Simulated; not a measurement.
**Na2TlHg: one candidate structure**

Aim: relax Na2TlHg from this start, ZnCu2Ni type (P4/mmm, No. 123), and see where it ends.

Computed with an electronic-structure code (DFT PBE, scalar-relativistic, plane waves, PAW, unless a step's input says otherwise).

## (1) The starting structure

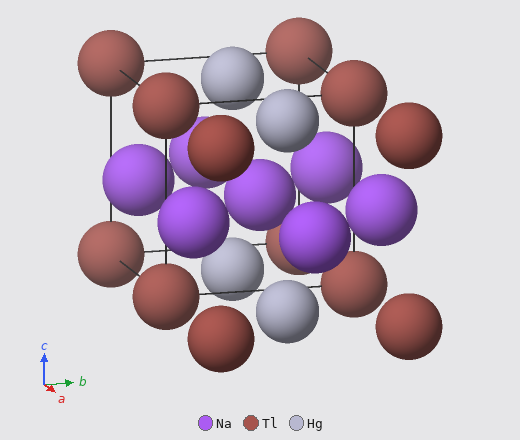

The starting structure, seen slightly off an axis (sodium purple, thallium brown, mercury light grey). 2×1×1 cells are drawn. Atoms on the faces are drawn again on the opposite ones.

Coordinates:

```cif
data_structure
_symmetry_space_group_name_H-M 'P4/mmm'
_symmetry_Int_Tables_number 123
_cell_length_a 4.6084
_cell_length_b 4.6084
_cell_length_c 4.6084
_cell_angle_alpha 90.000
_cell_angle_beta 90.000
_cell_angle_gamma 90.000
_cell_volume 97.87
loop_
_atom_site_label
_atom_site_type_symbol
_atom_site_symmetry_multiplicity
_atom_site_Wyckoff_symbol
_atom_site_fract_x
_atom_site_fract_y
_atom_site_fract_z
_atom_site_occupancy
Na1 Na 2 e 0.00000 0.50000 0.50000 1
Tl1 Tl 1 a 0.00000 0.00000 0.00000 1
Hg1 Hg 1 c 0.50000 0.50000 0.00000 1
```

## (2) Quick check of gap, pressure and forces

File input.yaml:

```yaml
crystal:
  lattice:
    - [4.6084428357, 0.0, 0.0]
    - [0.0, 4.6084428357, 0.0]
    - [0.0, 0.0, 4.6084428357]
  atoms:
    - { symbol: Na, position: [0.0, 0.5, 0.5] }
    - { symbol: Na, position: [0.5, 0.0, 0.5] }
    - { symbol: Tl, position: [0.0, 0.0, 0.0] }
    - { symbol: Hg, position: [0.5, 0.5, 0.0] }
basis:
  ecutwfc: 420
kpoints:
  mp_grid: { grid: [4, 4, 4] }
hamiltonian:
  xc: pbe
scf:
  occupations: { method: gaussian, width: 0.1 }
  lower_state_search: "off"
output:
  forces: true
  stress: true
  eigenvalues: true
```

On the command line:

```bash
> dft run input.yaml --threads 1 --pin off --max-ram 2560MiB --backend cpu --events-out ev --progress --plain --runs-dir out
```

Log, cut to the lines that bear on the results:

```text
Warning: RAYON_NUM_THREADS=1 ignored (pool sized by the plan → 1); use --threads N
[...]
Pseudopotentials: kind: paw
Pseudopotential: Na, paw, valence charge 9, recommended cutoff 420 eV (normal), Na.paw
Pseudopotential: Tl, paw, valence charge 13, recommended cutoff 420 eV (normal), Tl.paw
Pseudopotential: Hg, paw, valence charge 20, recommended cutoff 420 eV (normal), Hg.paw
Functional definition: PBE
[...]
Crystal: 4 atoms, lattice volume = 97.873 Å³
Basis set: ecut = 420 eV, 1935 PW (Γ), exchange–correlation on 64×64×64 points (8 copies of the dense FFT grid, shifted against one another)
Bands: 31, of which v1, the nominal top of the filled ones, is band 26 counted from 1 (25 counted from 0)
Symmetry: 16 space group operations
Space group: P4/mmm (ITA 123), of the structure as read, at distance tolerance 4.6e-5 Å
k-points: 18 of 64
[...]
SCF iter   1: F=—  HF=-28231.021531 eV  |F-HF|=—  |Δ(HF+E_count)|=         —  Δρ=3.02e-3  dr2=2.98e-2  ethr=1.77e-3  ⟨swp⟩=6.6  Hψ=2155  notcnv=0
[...]
SCF iter   7: F=-28231.014052 eV  HF=-28231.014052 eV  |F-HF|=7.30e-9  |Δ(HF+E_count)|=   6.62e-8  Δρ=2.61e-6  dr2=1.07e-8  ethr=1.96e-10  ⟨swp⟩=7.1  Hψ=2055  notcnv=0
[...]
SCF converged after 7 iterations
Free energy (F): -28231.014052 eV
[...]
E sigma→0 (E₀):  -28231.007405 eV
Entropy (-TS):   -0.013295 eV (-3.324 meV/atom)
Fermi energy:    8.591494 eV
[...]
--- Forces (eV/Å), atoms counted from 1 ---
  atom   1  Na     0.00000000    -0.00000000     0.00000000
  atom   2  Na    -0.00000000     0.00000000     0.00000000
  atom   3  Tl    -0.00000000     0.00000000     0.00000000
  atom   4  Hg     0.00000000     0.00000000     0.00000000
[...]
--- Stress (GPa, compression-positive) ---
        4.075534       0.000000       0.000000
        0.000000       4.075534       0.000000
        0.000000       0.000000       1.856046
  P = ⅓ Tr σ = 3.3357 GPa (33.357 kbar)
--- Band table (eV; the first three rows and the last of 18) ---
[...]
```

It took 2.4 s on 1 thread of Arm Neoverse V2, shared host; peak memory 0.36 GiB.

From the probe: pressure 3.3 GPa, largest force 0.00 eV/Å, gap on this mesh none (metal). By this gap the next run takes a mesh of 10×10×10.

## (3) Full relaxation

input.yaml, as its differences from that of step 2:

```diff
@@ -13,3 +13,3 @@
 kpoints:
-  mp_grid: { grid: [4, 4, 4] }
+  mp_grid: { grid: [10, 10, 10] }
 hamiltonian:
@@ -18,3 +18,2 @@
   occupations: { method: gaussian, width: 0.1 }
-  lower_state_search: "off"
 output:
@@ -23 +22,6 @@
   eigenvalues: true
+relax:
+  adjacent_minimum: "off"
+  f_tol: 0.01
+  max_steps: 80
+  cell: { stress_tol: 0.05 }
```

On the command line:

```bash
> dft run input.yaml --threads 1 --pin off --max-ram 2560MiB --backend cpu --events-out ev --progress --plain --runs-dir out
```

Log:

```text
Warning: RAYON_NUM_THREADS=1 ignored (pool sized by the plan → 1); use --threads N
Engine: dft, aarch64-unknown-linux-gnu
[... 5 set-up lines as earlier in the session ...]
  parameter kappa = 0.804
  parameter beta = 0.06672455060314922
  exchange = pbe_x(kappa = kappa, mu = beta*pi^2/3)
  correlation = pbe_c(beta = beta)
Crystal: 4 atoms, lattice volume = 97.873 Å³
Basis set: ecut = 420 eV, 1935 PW (Γ), exchange–correlation on 64×64×64 points (8 copies of the dense FFT grid, shifted against one another)
Bands: 31, of which v1, the nominal top of the filled ones, is band 26 counted from 1 (25 counted from 0)
[... 2 set-up lines as earlier in the session ...]
k-points: 126 of 1000
Non-local potential: Na, projectors of the file, l = 0: 3, l = 1: 2, l = 2: 1
Non-local potential: Tl, projectors of the file, l = 0: 2, l = 1: 2, l = 2: 2, l = 3: 1
Non-local potential: Hg, projectors of the file, l = 0: 3, l = 1: 2, l = 2: 2, l = 3: 1
PAW form: soft (Blöchl's): semilocal exchange-correlation on the pseudo side does not see the compensation charge
PAW one-centre angular grid: Na, 110 points (default); XC on 64 Gauss nodes
PAW one-centre angular grid: Tl, 590 points (default); XC on 64 Gauss nodes
PAW one-centre angular grid: Hg, 590 points (default); XC on 64 Gauss nodes
Initial density: superposition of atomic densities (neutral atoms: chi_scale 0, normalization atom), corrected by the library's trained network
Initial wavefunctions: pseudopotential atomic-orbital guess
Functional: x = pbe(κ = 0.804, μ = 0.2195149727645171), c = pbe(β = 0.06672455060314922)
SCF iter   1: F=—  HF=-28230.988481 eV  |F-HF|=—  |Δ(HF+E_count)|=         —  Δρ=1.69e-3  dr2=7.82e-3  ethr=1.77e-3  ⟨swp⟩=6.0  Hψ=14758  notcnv=0
preconditioner: auto → Kerker (q_TF=auto, 2.447 Å⁻¹)  [metal: Δε(μ)=0.011 eV  Ē_g=11.398 eV  σ=0.100 eV  W_gap=0.06  n_scr=26 (ndim 8)  ℏωp=19.5 eV  f_vac=0.000  D(μ)=1.89/eV (n_scr^D=6)]
SCF iter   2: F=—  HF=-28230.988442 eV  |F-HF|=—  |Δ(HF+E_count)|=   3.86e-5  Δρ=1.18e-3  dr2=4.66e-3  ethr=1.53e-5  ⟨swp⟩=1.8  Hψ=5082  notcnv=0  defer=1
SCF iter   3: F=—  HF=-28230.987175 eV  |F-HF|=—  |Δ(HF+E_count)|=   1.27e-3  Δρ=3.40e-4  dr2=4.09e-4  ethr=9.14e-6  ⟨swp⟩=2.0  Hψ=4158  notcnv=0  defer=1
SCF iter   4: F=—  HF=-28230.987082 eV  |F-HF|=—  |Δ(HF+E_count)|=   9.36e-5  Δρ=1.16e-4  dr2=2.68e-5  ethr=8.02e-7  ⟨swp⟩=2.0  Hψ=4364  notcnv=0  defer=1
SCF iter   5: F=—  HF=-28230.987056 eV  |F-HF|=—  |Δ(HF+E_count)|=   2.56e-5  Δρ=4.51e-5  dr2=3.11e-6  ethr=5.25e-8  ⟨swp⟩=2.2  Hψ=5399  notcnv=0  defer=1
SCF iter   6: F=—  HF=-28230.987056 eV  |F-HF|=—  |Δ(HF+E_count)|=   5.45e-7  Δρ=1.33e-5  dr2=2.97e-7  ethr=6.09e-9  ⟨swp⟩=2.2  Hψ=6489  notcnv=0  defer=1
SCF iter   7: F=-28230.987055 eV  HF=-28230.987055 eV  |F-HF|=6.29e-9  |Δ(HF+E_count)|=   4.53e-8  Δρ=3.92e-6  dr2=2.33e-8  ethr=1.96e-10  ⟨swp⟩=7.3  Hψ=15264  notcnv=0
SCF 1 converged in 7 iterations: F = -28230.987055 eV  dr2 = 2.33e-8
relax step   1: F+E_penalty+E_count = -28230.98705547 eV  Δ(F+E_penalty+E_count) = +0.000e0 eV  max|allowed force component| = 2.736e-29 eV/Å  Δτ_max = 0.0000 Å  P = +3.019 GPa  Ω = 97.873 Å³  (7 SCF iters, dr2 threshold 1.00e-7 eV, accepted)
Crystal: 4 atoms, lattice volume = 105.380 Å³
Basis set: ecut = 420 eV, 2087 PW (Γ), exchange–correlation on 64×64×64 points (8 copies of the dense FFT grid, shifted against one another)
Initial density: handed on by an earlier stage of this run
Initial wavefunctions: those handed on with the density
iter 1 solved again at ethr=8.98e-5 eV; its pass at ethr=3.10e-3 eV (dr2=4.58e-2 eV) is discarded
SCF iter   1: F=—  HF=-28231.095004 eV  |F-HF|=—  |Δ(HF+E_count)|=         —  Δρ=4.25e-3  dr2=4.79e-2  ethr=8.98e-5  ⟨swp⟩=1.0  Hψ=18493  notcnv=0
preconditioner: auto → Kerker (q_TF=auto, 2.417 Å⁻¹)  [metal: Δε(μ)=0.038 eV  Ē_g=11.210 eV  σ=0.100 eV  W_gap=0.21  n_scr=26 (ndim 8)  ℏωp=18.8 eV  f_vac=0.000  D(μ)=2.01/eV (n_scr^D=6)]
SCF iter   2: F=—  HF=-28231.084429 eV  |F-HF|=—  |Δ(HF+E_count)|=   1.06e-2  Δρ=2.29e-3  dr2=1.78e-2  ethr=8.98e-5  ⟨swp⟩=1.7  Hψ=4080  notcnv=0
SCF iter   3: F=—  HF=-28231.078836 eV  |F-HF|=—  |Δ(HF+E_count)|=   5.59e-3  Δρ=7.64e-4  dr2=1.90e-3  ethr=3.49e-5  ⟨swp⟩=2.0  Hψ=4859  notcnv=0
SCF iter   4: F=—  HF=-28231.078168 eV  |F-HF|=—  |Δ(HF+E_count)|=   6.68e-4  Δρ=2.75e-4  dr2=1.73e-4  ethr=3.72e-6  ⟨swp⟩=1.7  Hψ=4979  notcnv=0
SCF iter   5: F=—  HF=-28231.078176 eV  |F-HF|=—  |Δ(HF+E_count)|=   8.40e-6  Δρ=1.23e-4  dr2=2.50e-5  ethr=3.38e-7  ⟨swp⟩=2.4  Hψ=6364  notcnv=0
SCF iter   6: F=—  HF=-28231.078170 eV  |F-HF|=—  |Δ(HF+E_count)|=   6.49e-6  Δρ=3.80e-5  dr2=1.73e-6  ethr=4.91e-8  ⟨swp⟩=2.0  Hψ=6518  notcnv=0
SCF iter   7: F=-28231.078170 eV  HF=-28231.078170 eV  |F-HF|=2.86e-8  |Δ(HF+E_count)|=   4.02e-7  Δρ=1.08e-5  dr2=1.38e-7  ethr=7.84e-10  ⟨swp⟩=7.1  Hψ=15588  notcnv=0
SCF 2 converged in 7 iterations: F = -28231.078170 eV  dr2 = 1.38e-7
relax step   2: F+E_penalty+E_count = -28231.07817020 eV  Δ(F+E_penalty+E_count) = -9.111e-2 eV  max|allowed force component| = 1.681e-29 eV/Å  Δτ_max = 0.0000 Å  P = +0.989 GPa  Ω = 105.380 Å³  energy of the carried Pulay correction = -1.274e-3 eV  (7 SCF iters, dr2 threshold 4.00e-7 eV, accepted)
Crystal: 4 atoms, lattice volume = 109.519 Å³
Basis set: ecut = 420 eV, 2107 PW (Γ), exchange–correlation on 64×64×64 points (8 copies of the dense FFT grid, shifted against one another)
iter 1 solved again at ethr=2.45e-5 eV; its pass at ethr=3.10e-3 eV (dr2=1.25e-2 eV) is discarded
SCF iter   1: F=—  HF=-28231.098146 eV  |F-HF|=—  |Δ(HF+E_count)|=         —  Δρ=2.15e-3  dr2=1.28e-2  ethr=2.45e-5  ⟨swp⟩=1.0  Hψ=18586  notcnv=0
preconditioner: auto → Kerker (q_TF=auto, 2.402 Å⁻¹)  [metal: Δε(μ)=0.009 eV  Ē_g=11.003 eV  σ=0.100 eV  W_gap=0.05  n_scr=26 (ndim 8)  ℏωp=18.4 eV  f_vac=0.000  D(μ)=1.99/eV (n_scr^D=6)]
SCF iter   2: F=—  HF=-28231.095366 eV  |F-HF|=—  |Δ(HF+E_count)|=   2.78e-3  Δρ=1.15e-3  dr2=4.74e-3  ethr=2.45e-5  ⟨swp⟩=1.8  Hψ=4089  notcnv=0
SCF iter   3: F=—  HF=-28231.093862 eV  |F-HF|=—  |Δ(HF+E_count)|=   1.50e-3  Δρ=3.81e-4  dr2=5.15e-4  ethr=9.30e-6  ⟨swp⟩=2.0  Hψ=4843  notcnv=0
SCF iter   4: F=—  HF=-28231.093674 eV  |F-HF|=—  |Δ(HF+E_count)|=   1.88e-4  Δρ=1.41e-4  dr2=4.40e-5  ethr=1.01e-6  ⟨swp⟩=2.0  Hψ=4443  notcnv=0
SCF iter   5: F=—  HF=-28231.093789 eV  |F-HF|=—  |Δ(HF+E_count)|=   1.15e-4  Δρ=6.23e-5  dr2=6.98e-6  ethr=8.64e-8  ⟨swp⟩=2.0  Hψ=6622  notcnv=0
SCF iter   6: F=—  HF=-28231.093787 eV  |F-HF|=—  |Δ(HF+E_count)|=   1.86e-6  Δρ=1.95e-5  dr2=4.79e-7  ethr=1.37e-8  ⟨swp⟩=2.0  Hψ=6625  notcnv=0
SCF iter   7: F=-28231.093787 eV  HF=-28231.093787 eV  |F-HF|=3.15e-9  |Δ(HF+E_count)|=   1.09e-7  Δρ=5.84e-6  dr2=4.54e-8  ethr=7.84e-10  ⟨swp⟩=5.2  Hψ=14442  notcnv=0
SCF 3 converged in 7 iterations: F = -28231.093787 eV  dr2 = 4.54e-8
relax step   3: F+E_penalty+E_count = -28231.09378734 eV  Δ(F+E_penalty+E_count) = -1.562e-2 eV  max|allowed force component| = 2.431e-29 eV/Å  Δτ_max = 0.0000 Å  P = +0.171 GPa  Ω = 109.519 Å³  energy of the carried Pulay correction = -1.935e-3 eV  (7 SCF iters, dr2 threshold 4.00e-7 eV, accepted)
[... 11 lines left out ...]
relax step   4: F+E_penalty+E_count = -28231.09528569 eV  Δ(F+E_penalty+E_count) = -1.498e-3 eV  max|allowed force component| = 1.845e-28 eV/Å  Δτ_max = 0.0000 Å  P = -0.026 GPa  Ω = 110.625 Å³  energy of the carried Pulay correction = -2.106e-3 eV  (6 SCF iters, dr2 threshold 1.79e-7 eV, accepted)
[... 11 lines left out ...]
relax step   5: F+E_penalty+E_count = -28231.09660278 eV  Δ(F+E_penalty+E_count) = -1.317e-3 eV  max|allowed force component| = 2.225e-28 eV/Å  Δτ_max = 0.0000 Å  P = -0.133 GPa  Ω = 111.189 Å³  energy of the carried Pulay correction = -2.191e-3 eV  (6 SCF iters, dr2 threshold 9.53e-8 eV, accepted)
[... 11 lines left out ...]
relax step   6: F+E_penalty+E_count = -28231.09204267 eV  Δ(F+E_penalty+E_count) = +4.560e-3 eV  max|allowed force component| = 6.193e-29 eV/Å  Δτ_max = 0.0000 Å  P = -0.430 GPa  Ω = 112.418 Å³  energy of the carried Pulay correction = -2.364e-3 eV  (6 SCF iters, dr2 threshold 2.34e-7 eV, rejected (line search))
[... 14 lines left out ...]
relax step   7: F+E_penalty+E_count = -28231.09929504 eV  Δ(F+E_penalty+E_count) = -2.692e-3 eV  max|allowed force component| = 4.748e-29 eV/Å  Δτ_max = 0.0000 Å  P = -0.167 GPa  Ω = 111.158 Å³  energy of the carried Pulay correction = -2.181e-3 eV  (9 SCF iters, accepted)
[... 11 lines left out ...]
relax step   8: F+E_penalty+E_count = -28231.10056234 eV  Δ(F+E_penalty+E_count) = -1.267e-3 eV  max|allowed force component| = 9.841e-29 eV/Å  Δτ_max = 0.0000 Å  P = -0.008 GPa  Ω = 110.070 Å³  energy of the carried Pulay correction = -2.009e-3 eV  (6 SCF iters, dr2 threshold 1.72e-7 eV, accepted)
Basis set: ecut = 420 eV, 2131 PW (Γ), exchange–correlation on 72×72×64 points (8 copies of the dense FFT grid, shifted against one another)
Initial wavefunctions: pseudopotential atomic-orbital guess (no wavefunctions were taken with the density)
iter 1 solved again at ethr=5.85e-8 eV; its pass at ethr=3.10e-3 eV (dr2=2.98e-5 eV) is discarded
SCF iter   1: F=—  HF=-28231.099333 eV  |F-HF|=—  |Δ(HF+E_count)|=         —  Δρ=5.09e-4  dr2=1.01e-5  ethr=5.85e-8  ⟨swp⟩=3.0  Hψ=24844  notcnv=0
preconditioner: auto → Kerker (q_TF=auto, 2.400 Å⁻¹)  [metal: Δε(μ)=0.024 eV  Ē_g=10.918 eV  σ=0.100 eV  W_gap=0.13  n_scr=26 (ndim 8)  ℏωp=18.4 eV  f_vac=0.000  D(μ)=1.84/eV (n_scr^D=6)]
SCF iter   2: F=—  HF=-28231.101666 eV  |F-HF|=—  |Δ(HF+E_count)|=   2.33e-3  Δρ=2.57e-4  dr2=2.37e-6  ethr=1.98e-8  ⟨swp⟩=2.0  Hψ=6643  notcnv=0
SCF iter   3: F=—  HF=-28231.102453 eV  |F-HF|=—  |Δ(HF+E_count)|=   7.86e-4  Δρ=3.05e-5  dr2=9.53e-8  ethr=4.65e-9  ⟨swp⟩=2.0  Hψ=6649  notcnv=0
SCF iter   4: F=—  HF=-28231.102463 eV  |F-HF|=—  |Δ(HF+E_count)|=   1.02e-5  Δρ=4.55e-6  dr2=3.16e-8  ethr=1.87e-10  ⟨swp⟩=2.0  Hψ=6647  notcnv=0
SCF iter   5: F=—  HF=-28231.102463 eV  |F-HF|=—  |Δ(HF+E_count)|=   7.22e-8  Δρ=1.70e-6  dr2=8.50e-9  ethr=6.20e-11  ⟨swp⟩=2.3  Hψ=4964  notcnv=0
SCF iter   6: F=—  HF=-28231.102463 eV  |F-HF|=—  |Δ(HF+E_count)|=  1.38e-10  Δρ=4.91e-7  dr2=9.34e-10  ethr=1.67e-11  ⟨swp⟩=2.7  Hψ=6137  notcnv=0
SCF iter   7: F=-28231.102463 eV  HF=-28231.102463 eV  |F-HF|=1.82e-11  |Δ(HF+E_count)|=  1.46e-10  Δρ=1.59e-7  dr2=3.82e-11  ethr=1.00e-12  ⟨swp⟩=3.3  Hψ=14873  notcnv=0
SCF 9 converged in 7 iterations: F = -28231.102463 eV  dr2 = 3.82e-11
relax step   9: F+E_penalty+E_count = -28231.10246298 eV  Δ(F+E_penalty+E_count) = -1.901e-3 eV  max|allowed force component| = 1.286e-28 eV/Å  Δτ_max = 0.0000 Å  P = +0.003 GPa  Ω = 110.070 Å³  stress off target by 1.16e-2 GPa  SCF on the basis re-selected at this cell (its energy is not comparable with the rows above)  (7 SCF iters)
basis re-selected at this cell: Δ(F+E_penalty+E_count) = -1.901e-3 eV, ΔP = +0.011 GPa vs the last step (what re-selecting the basis moved, of the pressure what is left beyond the Pulay correction that the steps carried, after the strain that the cell walked since its last selection, with what the two solves' SCF thresholds leave and, on support functions, any second-order correction that the steps lacked; it is no measure of the basis error at this ecutwfc). The dense FFT grid was sized anew with the basis: this SCF ran on 36×36×32 points, the steps before it on 32×32×32, so part of this shift can come from that change (see relax.cell in the input reference). This SCF's stress stands 1.16e-2 GPa from its target on what of the cell is left free (relax.cell.stress_tol is 5.00e-2 GPa) and its largest allowed force component is 1.29e-28 eV/Å (relax.f_tol is 1.00e-2 eV/Å): within both
SCF converged after 7 iterations
Free energy (F): -28231.102463 eV
Harris-Foulkes:  -28231.102463 eV  (|F-HF|=1.82e-11)
Internal energy: -28231.093247 eV  (E = F + TS)
E sigma→0 (E₀):  -28231.097855 eV
Entropy (-TS):   -0.009216 eV (-2.304 meV/atom)
Fermi energy:    7.343384 eV
--- Per-component energies (eV) ---
  E_band       = -952.200758
  E_kinetic    = 1179.002276
  E_local      = -6757.785847  (includes V_loc(G=0)·N_el)
  E_nonlocal   = 618.743402
  E_hartree    = 2653.574152
  E_xc         = -528.899201
  E_vxc        = -504.309446  (∫ρ·V_xc dr)
  E_paw        = -20635.104841  (= ΣΔE_a)
  E_vpaw       = -795.000091  (= ΣTr[D̂ρ^β])
  E_aug_tail   = 0.000864  (compensation charges beyond the density's cutoff)
  E_ewald      = -4760.624050
  E_smearing   = -0.009216  (= −TS)
  E_closure    = 0.000000  (closes the sum)
  Σ components = -28231.102463   (vs F -28231.102463, Δ=0.00e0)
--- Forces (eV/Å), atoms counted from 1 ---
  atom   1  Na     0.00000000     0.00000000     0.00000000
  atom   2  Na    -0.00000000     0.00000000     0.00000000
  atom   3  Tl     0.00000000    -0.00000000     0.00000000
  atom   4  Hg     0.00000000     0.00000000     0.00000000
  max |Σ_I F_I| component: 2.93e-28 eV/Å
--- Stress (GPa, compression-positive) ---
        0.010634       0.000000       0.000000
        0.000000       0.010634       0.000000
        0.000000       0.000000      -0.011641
  P = ⅓ Tr σ = 0.0032 GPa (0.032 kbar)
--- Band table (eV; the first three rows and the last of 126) ---
  k-point 0: bands = ["-107.7743", "-56.2235", "-56.1954", "-56.1954", "-45.2884", "-45.2850", "-17.2336", "-17.2336", "-17.2051", "-17.1984", "-17.1984", "-17.1963", "-4.2776", "-4.2624", "-4.2480", "-4.2461", "-4.2461", "-0.4808", "0.3492", "0.3651", "0.3911", "0.3911", "0.4672", "4.4824", "7.2750", "7.2750", "8.3332", "10.2355", "11.2120", "13.0246", "13.2175"]
  k-point 1: bands = ["-107.7743", "-56.2235", "-56.1954", "-56.1954", "-45.2884", "-45.2850", "-17.2336", "-17.2336", "-17.2055", "-17.1984", "-17.1984", "-17.1966", "-4.2723", "-4.2619", "-4.2478", "-4.2475", "-4.2475", "-0.4401", "0.3665", "0.3773", "0.3871", "0.3871", "0.4677", "4.5262", "7.3325", "7.3325", "7.5658", "11.1525", "11.2707", "12.2749", "13.2659"]
  k-point 2: bands = ["-107.7743", "-56.2235", "-56.1954", "-56.1954", "-45.2884", "-45.2850", "-17.2336", "-17.2336", "-17.2064", "-17.1984", "-17.1984", "-17.1972", "-4.2604", "-4.2586", "-4.2512", "-4.2512", "-4.2472", "-0.3327", "0.3701", "0.3766", "0.3766", "0.4632", "0.4691", "4.6508", "6.4310", "7.4939", "7.4939", "11.0800", "11.4447", "12.7596", "13.2949"]
  k-point 125: bands = ["-107.7743", "-56.2235", "-56.1954", "-56.1954", "-45.2866", "-45.2866", "-17.2395", "-17.2376", "-17.2032", "-17.2032", "-17.1954", "-17.1942", "-4.2750", "-4.2750", "-4.2673", "-4.2119", "-4.2021", "-0.0093", "0.3136", "0.3136", "0.4631", "0.4778", "2.1904", "3.7156", "6.0514", "6.0514", "6.4526", "7.2040", "9.7323", "9.7323", "16.4082"]
--- Relaxed structure (8 steps of the walk, 7 accepted, 1 SCFs on fresh bases) ---
  F+E_penalty+E_count = -28231.10246298 eV   max|allowed force component| = 1.286e-28 eV/Å   (the final SCF, on the basis selected at the relaxed cell)
  cell:  # Å, volume = 110.0698 Å³
    - [4.926943669725184, 2.262967684655002e-33, 0.0]
    - [2.262967684655002e-33, 4.926943669725184, 0.0]
    - [0.0, 0.0, 4.534326639895206]
  atoms:
    - { symbol: Na, position: [1.4447396312438198e-35, 0.49999999999999994, 0.49999999999999994] }
    - { symbol: Na, position: [0.49999999999999994, -1.8977512105321053e-36, 0.49999999999999994] }
    - { symbol: Tl, position: [-3.713878713084392e-35, 1.6936919405824425e-36, 0.0] }
    - { symbol: Hg, position: [0.49999999999999994, 0.49999999999999994, 0.0] }
```

Run time: 2.7 min. Hardware: 1 thread of Arm Neoverse V2, shared host; peak memory 0.58 GiB.

Relaxation path:

```
step  E - E(step 1) (eV/cell)  largest force component (eV/Å)  pressure (GPa)  volume (Å³)
   1                   0.0000                          0.0000            3.02        97.87
   2                  -0.0911                          0.0000            0.99       105.38
   3                  -0.1067                          0.0000            0.17       109.52
   4                  -0.1082                          0.0000           -0.03       110.62
   5                  -0.1095                          0.0000           -0.13       111.19
   6                  -0.1050                          0.0000           -0.43       112.42
   7                  -0.1122                          0.0000           -0.17       111.16
   8                  -0.1135                          0.0000           -0.01       110.07
   9                  -0.1154                          0.0000            0.00       110.07
```

Step 1 is the start. Step 9 repeats the geometry before it on a plane-wave basis chosen anew for that cell, so its energy need not be comparable with the rows above. Step 6 was tried and not accepted.

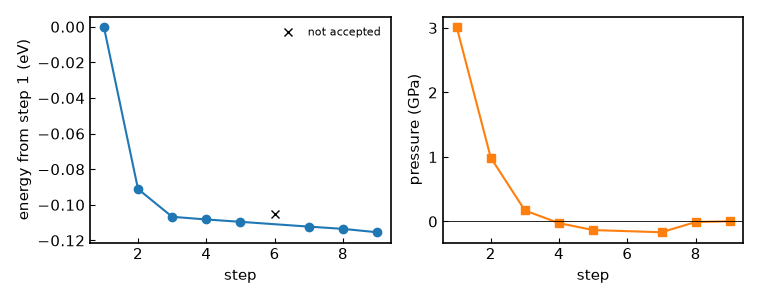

Energy and pressure along the relaxation.

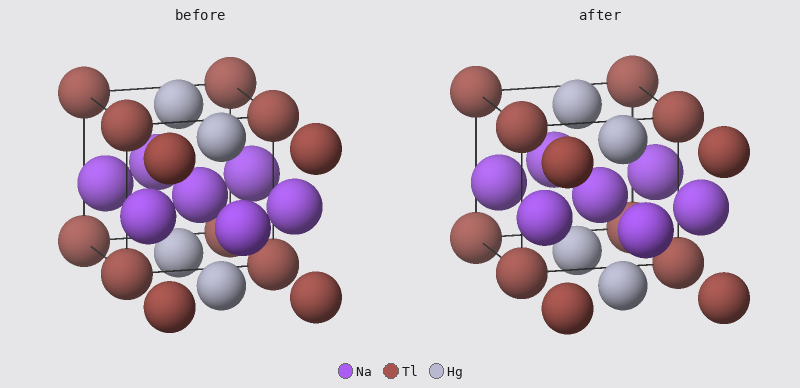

The structure before (left) and after (right) the relaxation, drawn at the same scale.

|  | before | after | change |
| --- | --- | --- | --- |
| a (Å) | 4.608 | 4.927 | +6.9 % |
| b (Å) | 4.608 | 4.927 | +6.9 % |
| c (Å) | 4.608 | 4.534 | -1.6 % |
| volume (Å³/atom) | 24.47 | 27.52 | +12.5 % |
| shortest distance (Å) | 3.259 | 3.348 | +2.7 % |
| space group (0.01 Å) | P4/mmm | P4/mmm | same |

The run keeps the 16 symmetry operations of the start, so it could not have lowered the symmetry.

(Part 1 of 2 ends here.)
